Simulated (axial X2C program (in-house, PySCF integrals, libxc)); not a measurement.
# Run report: MtH⁻, relativistic diatomic calculation

MtH⁻, single determinant with M_S = 3/2 and |Λ| = 0 (not the lowest found). Level asked for: PBE0, spin-free X2C-1e, Mt dyall-av3z, H dyall-av3z (cores contracted) (axial X2C program (in-house, PySCF integrals, libxc)).

**Input**
```
{"zs": [109, 1], "q": -1, "bas": ["dyall-av3z", "dyall-av3z"], "levels": ["PBE0", "HF", "B3LYP", "B97-3"], "cc": false, "r0": 1.61, "npts": 10, "nst": 2, "ntry": 6}
```

The line is the task of a batch: nuclear charges, charge, bases, the levels to run, a first guess of the distance and further settings. This report covers PBE0 without spin-orbit coupling. The log is that of the reference distance 1.629 Å.

Hardware: 1 thread of Arm Neoverse N1, 98 GiB of memory available, shared host.

The run was one of a batch that the task file lists, launched with:
```bash
python <driver script> task.json out
```

**Log**
```
spin-free X2C-1e  PBE0
basis functions 238  fitting functions 1117  grid points 5066
iter        total energy     max residual
   1     -43685.176165572     4.25e+01
   2     -43686.502389041     3.47e+01
   3     -43687.441472953     1.67e+01
   4     -43687.631691115     7.06e+00
   5     -43687.755752585     2.87e+00
   6     -43687.769915035     2.22e+00
   7     -43687.792274390     3.09e-01
   8     -43687.793471509     3.51e-01
   9     -43687.794471982     8.55e-02
  10     -43687.794939807     1.45e-01
  11     -43687.795118251     6.44e-02
  12     -43687.795208777     2.66e-02
  13     -43687.795262741     3.68e-02
  14     -43687.795298016     1.61e-02
  15     -43687.795336774     2.34e-02
  16     -43687.795378394     3.31e-02
  17     -43687.795405386     1.10e-02
  18     -43687.795415965     1.01e-02
  19     -43687.795421076     1.07e-02
  20     -43687.795423468     3.64e-03
  21     -43687.795424923     7.06e-04
  22     -43687.795425860     4.09e-03
  23     -43687.795426309     2.77e-03
  24     -43687.795426520     1.03e-03
  25     -43687.795426606     5.29e-04
  26     -43687.795426630     5.08e-04
  27     -43687.795426636     3.76e-05
  28     -43687.795426640     1.76e-04
  29     -43687.795426642     1.18e-04
  30     -43687.795426643     3.48e-05
  31     -43687.795426643     2.81e-05
  32     -43687.795426643     1.17e-05
converged
one-electron -58931.43581352  Coulomb 15886.90197251  exact exchange -166.31128160  xc functional -512.35872391  nuclear repulsion 35.40841988
```

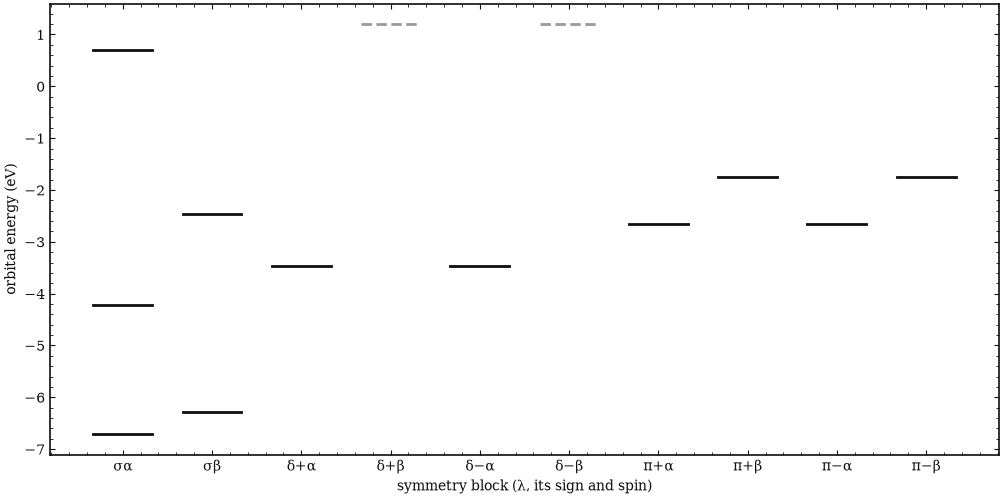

Orbital energies near the frontier at 1.63 Å, filled (solid) and empty (dashed); a label such as π−α means λ = −1 and α spin. The highest filled orbital (σα; 77 % Mt p, 10 % Mt d) lies at 0.70 eV, the lowest empty one (δ+β; 98 % Mt d) at 1.20 eV. A filled level above zero is held only by the finite basis .

**Outcome**

- outcome: not converged in a step after the SCF shown
- largest ⟨S²⟩ along the curve: 3.76
- wall time: 4.2 s
- peak memory: 0.43 GiB

**What went wrong**

The SCF whose log is shown converged, but a later step did not. The run therefore gave no full result.
